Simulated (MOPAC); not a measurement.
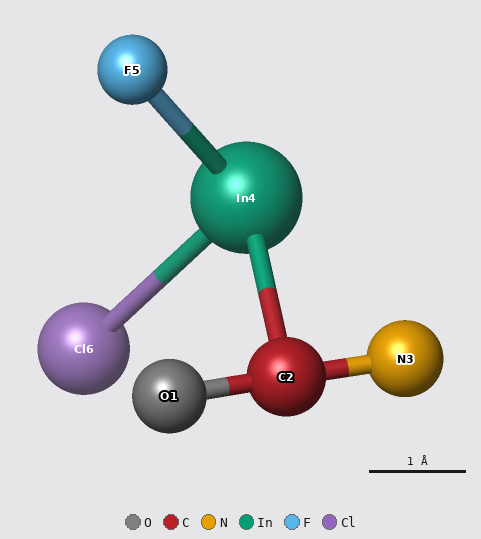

The structure as given in the input (ball-and-stick view, seen at a tilt; atoms are numbered from 1 in the order of the input). Sticks mark near contacts. Bond lengths as drawn: Cl–In 2.92 Å, C–In 2.45 Å, C–N 1.30 Å, C–O 1.29 Å and F–In 2.38 Å.

## Geometry relaxation, with input and output: CClFInNO

System: CClFInNO.
Method: PM6-DH+, closed shell, dispersion DH+ (MOPAC 23.2.5).

The geometry: force field.

### Input (calc.py)
```python
from ase.calculators.mopac import MOPAC
from ase.vibrations import Vibrations
from ase.optimize import BFGSLineSearch
from ase.io import read

molecule = read("mol.xyz")
pm = MOPAC(label="job", method="PM6-DH+", task="1SCF GRADIENTS AUX(PRECISION=6) THREADS=1")
molecule.calc = pm
opt = BFGSLineSearch(molecule, trajectory="opt.traj")
done = opt.run(fmax=0.2, steps=60)
print("converged:", done)
energy = molecule.get_potential_energy()
print("E =", round(energy, 6), "eV")
print("forces (eV/A):")
for sym, f in zip(molecule.get_chemical_symbols(), molecule.get_forces()):
    print(f"{sym:2s} {f[0]:10.5f} {f[1]:10.5f} {f[2]:10.5f}")
print("dipole (e A):", molecule.get_dipole_moment().round(4))
print("final positions (A):")
for atom in molecule:
    print(f"{atom.symbol:2s} {atom.x:11.6f} {atom.y:11.6f} {atom.z:11.6f}")
vib = Vibrations(molecule, name="vib", delta=0.01)
vib.run()
vib.summary()
```

### File mol.xyz
```
6

O      0.720600    -1.451300     0.454500
C     -0.477400    -1.300400    -0.012800
N     -1.681900    -1.184400    -0.492200
In    -0.327400     1.096400    -0.486200
F      1.640800     0.993800    -1.820800
Cl     0.167400     1.781800     2.311300
```

Command:
```bash
export ASE_MOPAC_COMMAND="mopac PREFIX.mop > /dev/null 2>&1"
python calc.py
```

### Log
```
Step[ FC]     Time          Energy          fmax
BFGSLineSearch:    0[  0] 18:22:56        2.588990       7.5773
BFGSLineSearch:    1[  2] 18:22:56        1.162687       4.7912
BFGSLineSearch:    2[  3] 18:22:56       -0.185812      14.9861
BFGSLineSearch:    3[  5] 18:22:56       -1.051081       7.8546
BFGSLineSearch:    4[  7] 18:22:56       -1.920171       4.1830
BFGSLineSearch:    5[  9] 18:22:56       -2.373573       2.0286
BFGSLineSearch:    6[ 10] 18:22:56       -2.759616       2.1756
BFGSLineSearch:    7[ 11] 18:22:56       -3.004637       4.3851
BFGSLineSearch:    8[ 13] 18:22:56       -3.368075       3.1636
BFGSLineSearch:    9[ 14] 18:22:56       -3.529744       4.5322
BFGSLineSearch:   10[ 16] 18:22:57       -3.617504       3.2706
BFGSLineSearch:   11[ 17] 18:22:57       -3.800974       2.0904
BFGSLineSearch:   12[ 19] 18:22:57       -4.014235       2.0871
BFGSLineSearch:   13[ 20] 18:22:57       -4.092988       1.0841
BFGSLineSearch:   14[ 21] 18:22:57       -4.117294       1.2802
BFGSLineSearch:   15[ 23] 18:22:57       -4.132175       1.1025
BFGSLineSearch:   16[ 24] 18:22:57       -4.141826       0.5852
BFGSLineSearch:   17[ 25] 18:22:57       -4.148499       0.2596
BFGSLineSearch:   18[ 26] 18:22:57       -4.157762       0.3412
BFGSLineSearch:   19[ 27] 18:22:57       -4.163638       0.1703
converged: True
E = -4.163638 eV
forces (eV/A):
O     0.01098   -0.09734    0.02700
C     0.05232    0.00431    0.01033
N    -0.05570    0.15494   -0.04334
In    0.00722   -0.01299    0.08080
F     0.02045   -0.02223   -0.12154
Cl   -0.03528   -0.02669    0.04675
dipole (e A): [0.0427 0.2694 0.0647]
final positions (A):
O     0.462653   -2.951965    0.591064
C     0.065238   -1.893739    0.270090
N    -0.513519   -0.890106   -0.116824
In   -0.113532    1.158542   -0.288795
F     0.600272    1.870736   -1.968500
Cl   -0.459013    2.642430    1.466764
---------------------
  #    meV     cm^-1
---------------------
  0    5.3i     42.7i
  1    2.9i     23.5i
  2    1.3i     10.6i
  3    1.1i      8.7i
  4    0.0i      0.1i
  5    0.0i      0.0i
  6    0.0       0.1
  7    9.3      75.2
  8   12.4      99.9
  9   16.4     132.5
 10   18.5     149.6
 11   52.8     425.6
 12   56.1     452.7
 13   58.2     469.7
 14   74.1     597.4
 15   90.3     728.4
 16  179.8    1450.4
 17  280.5    2262.0
---------------------
Zero-point energy: 0.424 eV
```

### Trajectory as extended XYZ (Å, eV, eV/Å), 20 frames, from step=0 to step=19
```
6
Properties=species:S:1:pos:R:3:forces:R:3 step=0 energy=2.58899
O     0.7206   -1.4513    0.4545   -7.0528   0.6542  -2.6919
C    -0.4774   -1.3004   -0.0128    2.0988  -1.7127   1.0451
N    -1.6819   -1.1844   -0.4922    6.1604   1.9765   1.9032
In   -0.3274    1.0964   -0.4862    3.8068  -0.6362   0.8756
F     1.6408    0.9938   -1.8208   -4.1875   0.4246   2.5219
Cl    0.1674    1.7818    2.3113   -0.8257  -0.7065  -3.6538
6
Properties=species:S:1:pos:R:3:forces:R:3 step=1 energy=1.16269
O     0.6334   -1.4432    0.4212    1.5467  -0.8000   0.7523
C    -0.4515   -1.3216    0.0001   -2.1560  -0.9523  -0.6012
N    -1.6058   -1.1600   -0.4687    2.0126   2.4809   0.2081
In   -0.2804    1.0885   -0.4754    3.4106  -0.4012   0.8855
F     1.5890    0.9990   -1.7896   -4.0477   0.4147   2.5298
Cl    0.1572    1.7731    2.2661   -0.7661  -0.7421  -3.7745
6
Properties=species:S:1:pos:R:3:forces:R:3 step=2 energy=-0.18581
O     0.6393   -1.4666    0.4291   -1.5567  -0.6757  -0.4012
C    -0.5122   -1.3663   -0.0137   13.2479  -3.9427   5.7907
N    -1.4939   -1.0602   -0.4485  -10.7249   5.1254  -5.1949
In   -0.1358    1.0703   -0.4386    0.5652  -0.0187   3.1196
F     1.4198    1.0164   -1.6845   -0.9387   0.2330   0.2618
Cl    0.1249    1.7425    2.1100   -0.5927  -0.7212  -3.5759
6
Properties=species:S:1:pos:R:3:forces:R:3 step=3 energy=-1.05108
O     0.6427   -1.4822    0.4341   -0.9209  -1.1990  -0.0512
C    -0.4934   -1.4040    0.0011    6.9771  -1.9848   3.0127
N    -1.4833   -0.9891   -0.4603   -4.8516   3.7982  -2.7236
In   -0.0609    1.0611   -0.4077   -3.8479  -0.2805   5.5647
F     1.3307    1.0260   -1.6304    2.9897   0.1644  -3.0487
Cl    0.1063    1.7241    2.0169   -0.3463  -0.4984  -2.7539
6
Properties=species:S:1:pos:R:3:forces:R:3 step=4 energy=-1.92017
O     0.6465   -1.5164    0.4437   -1.0415  -1.7071  -0.0018
C    -0.4835   -1.4419    0.0122    3.9114  -0.3585   1.4388
N    -1.4464   -0.8902   -0.4692   -1.7168   2.2718  -1.0734
In   -0.0588    1.0453   -0.2965   -2.3533  -0.8865   0.7133
F     1.2994    1.0377   -1.6325    1.2813   0.2542  -1.5510
Cl    0.0849    1.7014    1.8961   -0.0812   0.4261   0.4741
6
Properties=species:S:1:pos:R:3:forces:R:3 step=5 energy=-2.37357
O     0.6462   -1.6144    0.4652   -0.9607  -1.7867  -0.0060
C    -0.4471   -1.4389    0.0201    0.7360   0.8224   0.0566
N    -1.4078   -0.7785   -0.4747    0.6183  -0.6105   0.3376
In   -0.1024    0.9916   -0.3008   -0.9193   0.9925   0.3233
F     1.2805    1.0566   -1.6513    0.5744   0.2873  -0.7494
Cl    0.0727    1.7194    1.8953   -0.0488   0.2949   0.0380
6
Properties=species:S:1:pos:R:3:forces:R:3 step=6 energy=-2.75962
O     0.6277   -1.8108    0.4979   -2.0238  -0.2841  -0.7460
C    -0.3876   -1.3834    0.0250    0.7604  -0.9260   0.4502
N    -1.3719   -0.7457   -0.4680    1.4260  -0.7007   0.6493
In   -0.1438    1.0376   -0.2997    0.0359   1.1378  -0.8853
F     1.2605    1.0913   -1.6773   -0.1988   0.2921   0.0327
Cl    0.0573    1.7468    1.8758    0.0003   0.4809   0.4991
6
Properties=species:S:1:pos:R:3:forces:R:3 step=7 energy=-3.00464
O     0.6044   -2.0077    0.5240   -2.1246   0.4574  -0.9314
C    -0.3340   -1.4428    0.0527   -1.1501   0.9726  -0.6052
N    -1.3094   -0.7239   -0.4529    3.6554  -1.7087   1.7169
In   -0.2045    1.1596   -0.3386    0.4367  -0.5108  -0.6904
F     1.2428    1.1449   -1.7108   -0.7480   0.4002   0.5122
Cl    0.0427    1.8058    1.8795   -0.0694   0.3892  -0.0021
6
Properties=species:S:1:pos:R:3:forces:R:3 step=8 energy=-3.36808
O     0.5490   -2.2914    0.5390   -0.4751   0.9917  -0.2859
C    -0.1740   -1.4469    0.1210    0.7637  -2.9943   0.6778
N    -1.1207   -0.8303   -0.3755    0.0507   2.1083  -0.2721
In   -0.3313    1.1996   -0.3854    0.4291  -0.8130  -0.3755
F     1.1259    1.3307   -1.7201   -0.5864   0.3131   0.1605
Cl   -0.0067    1.9742    1.7747   -0.1820   0.3941   0.0953
6
Properties=species:S:1:pos:R:3:forces:R:3 step=9 energy=-3.52974
O     0.5346   -2.3758    0.5511    2.0077  -2.5945   1.2397
C    -0.1387   -1.5560    0.1417   -3.1751   2.7254  -1.7411
N    -1.0166   -0.7825   -0.3408    0.6453  -1.8220   0.5554
In   -0.3488    1.1699   -0.3821    0.7199   0.7405  -0.3763
F     1.0526    1.4255   -1.7238   -0.0768   0.3345  -0.3417
Cl   -0.0410    2.0548    1.7078   -0.1210   0.6161   0.6640
6
Properties=species:S:1:pos:R:3:forces:R:3 step=10 energy=-3.61750
O     0.5212   -2.4745    0.5646   -0.1078   0.1486  -0.1015
C    -0.1136   -1.5819    0.1504   -1.7705   0.7881  -0.7916
N    -0.9735   -0.7744   -0.3268    1.2373  -2.8777   0.9406
In   -0.3524    1.1773   -0.3833    0.8589   1.0397  -0.2910
F     1.0218    1.4792   -1.7422   -0.0734   0.3182  -0.3591
Cl   -0.0614    2.1102    1.6911   -0.1444   0.5830   0.6025
6
Properties=species:S:1:pos:R:3:forces:R:3 step=11 energy=-3.80097
O     0.4943   -2.6544    0.5883   -0.7518   1.8027  -0.7449
C    -0.0609   -1.6797    0.1734   -0.2135  -1.6961   0.4223
N    -0.8941   -0.8736   -0.2829    1.0613   0.5791   0.2713
In   -0.3290    1.2025   -0.3826    0.9685  -0.5718   0.1642
F     0.9587    1.6420   -1.8372   -0.7875  -0.0115   0.4615
Cl   -0.1269    2.2991    1.6949   -0.2770  -0.1024  -0.5745
6
Properties=species:S:1:pos:R:3:forces:R:3 step=12 energy=-4.01424
O     0.4947   -2.6743    0.5699    0.6118  -1.3048   0.5256
C    -0.1099   -1.7603    0.1977   -1.0787   1.5697  -0.8535
N    -0.8467   -0.8717   -0.2752    0.5548  -0.2935   0.3852
In   -0.1732    1.1356   -0.3001    0.6327   0.1415  -0.8142
F     0.8848    1.7136   -1.8913   -0.6240  -0.2077   0.7325
Cl   -0.2076    2.3930    1.6527   -0.0965   0.0949   0.0244
6
Properties=species:S:1:pos:R:3:forces:R:3 step=13 energy=-4.09299
O     0.4763   -2.7831    0.5803   -0.3726   0.3286  -0.1534
C    -0.0732   -1.8093    0.2108   -0.2317   0.3170  -0.2472
N    -0.7654   -0.8770   -0.2384    0.6325  -0.7615   0.4419
In   -0.1476    1.1348   -0.2948    0.4074   0.3178  -0.3875
F     0.8169    1.7802   -1.9008   -0.3585  -0.1704   0.4145
Cl   -0.2649    2.4902    1.5967   -0.0771  -0.0315  -0.0683
6
Properties=species:S:1:pos:R:3:forces:R:3 step=14 energy=-4.11729
O     0.4668   -2.8330    0.5895   -0.4735   0.6783  -0.3540
C    -0.0438   -1.8338    0.2091    0.5808  -1.0304   0.4896
N    -0.7068   -0.8894   -0.2037    0.0204   0.5108  -0.0990
In   -0.1180    1.1403   -0.2921   -0.3147  -0.3797   0.5033
F     0.7620    1.8012   -1.8918    0.2511   0.2018  -0.5937
Cl   -0.3182    2.5505    1.5427   -0.0641   0.0193   0.0537
6
Properties=species:S:1:pos:R:3:forces:R:3 step=15 energy=-4.13218
O     0.4606   -2.8781    0.5931   -0.5288   0.7980  -0.4063
C    -0.0284   -1.8648    0.2180    0.5243  -0.8552   0.4574
N    -0.6669   -0.8973   -0.1852    0.1290   0.2417  -0.0179
In   -0.0990    1.1347   -0.2823   -0.1347   0.0028   0.2527
F     0.7258    1.8422   -1.9111    0.0301  -0.0110  -0.1500
Cl   -0.3499    2.5992    1.5213   -0.0199  -0.1764  -0.1359
6
Properties=species:S:1:pos:R:3:forces:R:3 step=16 energy=-4.14183
O     0.4620   -2.8936    0.5894   -0.3221   0.2552  -0.1768
C    -0.0207   -1.8799    0.2317    0.0646   0.2957  -0.0079
N    -0.6392   -0.8921   -0.1757    0.3334  -0.4346   0.2059
In   -0.0954    1.1391   -0.2759    0.0092  -0.0198  -0.1067
F     0.7008    1.8572   -1.9218   -0.0425  -0.0825   0.0137
Cl   -0.3654    2.6052    1.5061   -0.0425  -0.0139   0.0719
6
Properties=species:S:1:pos:R:3:forces:R:3 step=17 energy=-4.14850
O     0.4641   -2.8995    0.5864   -0.1703  -0.0054  -0.0400
C    -0.0077   -1.8790    0.2425    0.1862   0.0480   0.0215
N    -0.6171   -0.8949   -0.1662    0.0414  -0.0443   0.0456
In   -0.0970    1.1357   -0.2757    0.0615   0.1601  -0.1948
F     0.6813    1.8624   -1.9307   -0.0814  -0.1290   0.1064
Cl   -0.3816    2.6113    1.4974   -0.0374  -0.0295   0.0613
6
Properties=species:S:1:pos:R:3:forces:R:3 step=18 energy=-4.15776
O     0.4625   -2.9353    0.5875   -0.1537   0.1492  -0.0446
C     0.0308   -1.8892    0.2611    0.2322  -0.2412   0.0658
N    -0.5592   -0.8957   -0.1400   -0.0477   0.1262  -0.0154
In   -0.1077    1.1464   -0.2827    0.0377   0.0750  -0.0529
F     0.6367    1.8753   -1.9467   -0.0271  -0.0811  -0.0181
Cl   -0.4210    2.6343    1.4747   -0.0414  -0.0281   0.0653
6
Properties=species:S:1:pos:R:3:forces:R:3 step=19 energy=-4.16364
O     0.4627   -2.9520    0.5911    0.0110  -0.0973   0.0270
C     0.0652   -1.8937    0.2701    0.0523   0.0043   0.0103
N    -0.5135   -0.8901   -0.1168   -0.0557   0.1549  -0.0433
In   -0.1135    1.1585   -0.2888    0.0072  -0.0130   0.0808
F     0.6003    1.8707   -1.9685    0.0205  -0.0222  -0.1215
Cl   -0.4590    2.6424    1.4668   -0.0353  -0.0267   0.0467
```

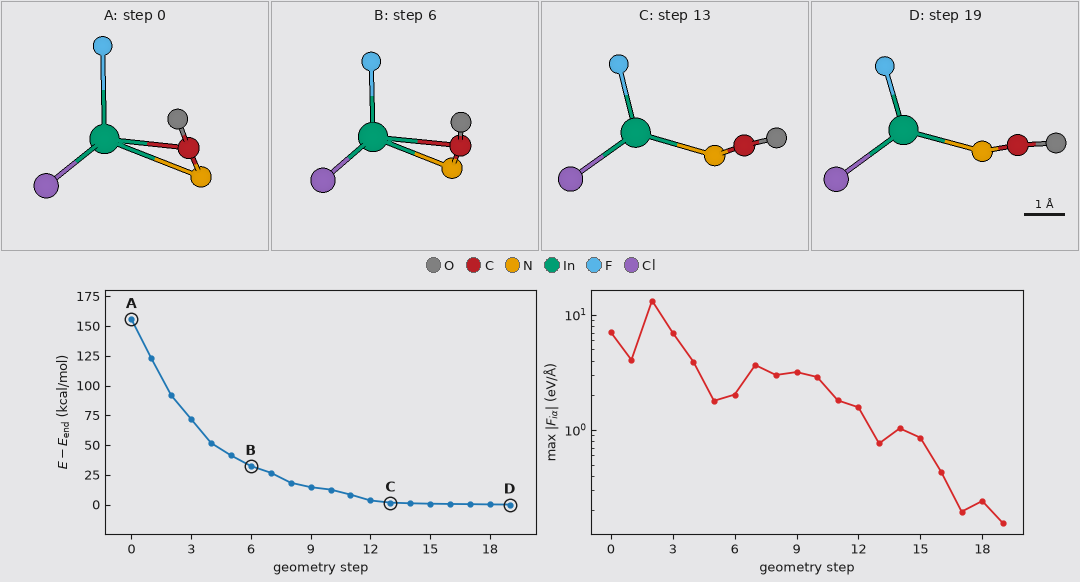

Frames of the relaxation (ball-and-stick view, seen at a tilt) above the curves, on which the letters mark them (steps are counted from 0).

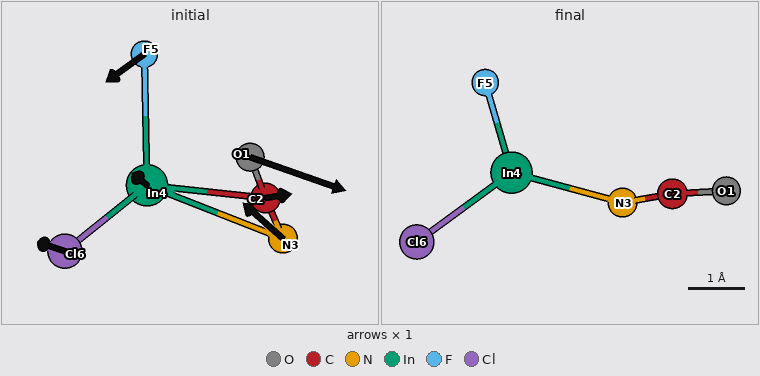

Before (left) and after (right) the relaxation, at one scale (ball-and-stick view, seen at a tilt). The black arrows give the displacements, at true length. The largest move after the best rigid fit is that of O1, 1.85 Å. By element the largest moves are O 1.85 Å, N 1.12 Å, F 1.00 Å, Cl 0.97 Å, In 0.60 Å, C 0.59 Å. Distances before and after: C2–In4 2.448 → 3.108 Å, In4–Cl6 2.922 → 2.324 Å, N3–In4 2.653 → 2.094 Å, In4–F5 2.380 → 1.959 Å. Among the angles that change: C2–N3–In4 66.6° → 137.7°, N3–In4–Cl6 106.9° → 122.3°, O1–C2–N3 178.4° → 170.7°. Over 19 geometry steps the energy falls by 155.7 kcal/mol. The largest force component goes from 7.1 to 0.15 eV/Å. (Atoms are counted from 1 in the order of the input.)

### Key numbers

| quantity | value |
| --- | --- |
| outcome | converged |
| heat of formation | −96.02 kcal/mol |
| basis functions | 29 |
| hardware | 1 thread of AMD EPYC (Zen 3), 64 GiB of memory available, shared host |
| wall time | 4.5 s |
| peak memory | 0.11 GiB |

### Remarks

Settings noted for this run: ase_opt; cycles; fmax; gnorm; opt. MOPAC's energies along a path are heats of formation.
